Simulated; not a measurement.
**Single-point calculation of Al₉Sb₈Cl₃**

The run: single-point calculation of Al₉Sb₈Cl₃ (Al9Sb8 zinc blende off sphere), multiplicity 2. Method and program: UKS SVWN5/STO-3G.

The geometry comes from this level: PBE-D4/def2-SVP.

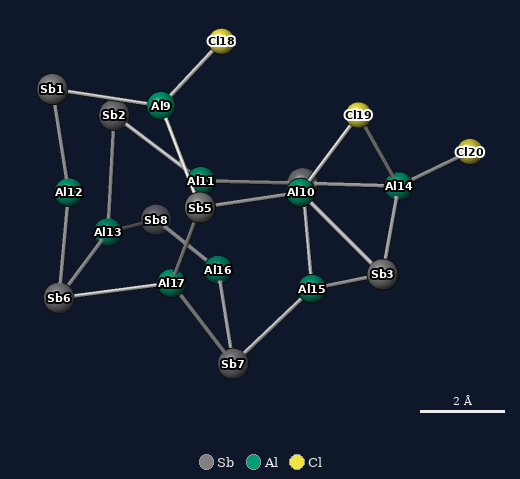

The structure (ball-and-stick view, seen at a tilt; atoms are numbered from 1 in the order of the input). Sticks mark near contacts. Bond lengths as drawn: Al–Cl 2.12 to 2.45 Å and Al–Sb 2.58 to 2.83 Å.

Input
```yaml
crystal:
  periodic: [false, false, false]
  atoms:
    - {symbol: Sb, position_ang: [-1.221481, -3.425567, 3.565336]}
    - {symbol: Sb, position_ang: [1.030935, -3.082582, 1.379251]}
    - {symbol: Sb, position_ang: [-1.758029, 3.394302, -2.305944]}
    - {symbol: Sb, position_ang: [0.761143, -0.105681, -2.355640]}
    - {symbol: Sb, position_ang: [-1.910820, 0.616648, 1.484270]}
    - {symbol: Sb, position_ang: [1.800953, 0.696881, 4.162035]}
    - {symbol: Sb, position_ang: [2.127609, 3.340634, 0.490189]}
    - {symbol: Sb, position_ang: [4.166404, -1.261481, 0.059463]}
    - {symbol: Al, position_ang: [-1.802997, -2.117276, 1.371488]}
    - {symbol: Al, position_ang: [-1.756636, 0.880727, -1.142567]}
    - {symbol: Al, position_ang: [0.357135, -0.718687, 0.229505]}
    - {symbol: Al, position_ang: [0.229656, -1.290204, 3.565187]}
    - {symbol: Al, position_ang: [2.547082, -0.782749, 2.028523]}
    - {symbol: Al, position_ang: [-1.265696, 1.230786, -3.762099]}
    - {symbol: Al, position_ang: [0.576390, 2.547497, -1.469843]}
    - {symbol: Al, position_ang: [2.654068, 0.819486, -0.293002]}
    - {symbol: Al, position_ang: [0.731420, 1.423725, 1.776751]}
    - {symbol: Cl, position_ang: [-3.117324, -2.857386, -0.146974]}
    - {symbol: Cl, position_ang: [-2.980513, -0.213914, -2.765998]}
    - {symbol: Cl, position_ang: [-1.186199, 0.854340, -5.846429]}
basis:
  gaussian: {orbitals: STO-3G}
magnetization: {spin_polarized: true, initial_magnetization: 1}
hamiltonian: {xc: {name: SVWN5}}
scf: {omitted_lower_state_checks: [starts]}
output: {forces: true}
```

Hardware: 2 CPU threads, shared host.

Launch command:
```bash
dft run in.yaml --threads 2 --pin off --events-out ev --progress --plain --max-ram 31744MiB --backend cuda --devices 0, --max-vram 18GiB
```

Output
```
Error: a molecule whose nuclei and cores have a total charge of 576 cannot have a net charge of 0 together with 1 unpaired electrons
```

What the run reported

| quantity | value |
| --- | --- |
| outcome | refused by the program |

The input was spoiled on purpose: the charge and multiplicity don't fit the number of electrons. The program refused the input: “a molecule whose nuclei and cores have a total charge of 576 cannot have a net charge of 0 together with 1 unpaired electrons”

Cost: the run behind this (20 atoms in its input) lasted 0.05 s of wall time on one NVIDIA H100 GPU, with 2 threads of AMD EPYC 7R13. The machine and GPU were shared, so the time is rough. The program was a development build.
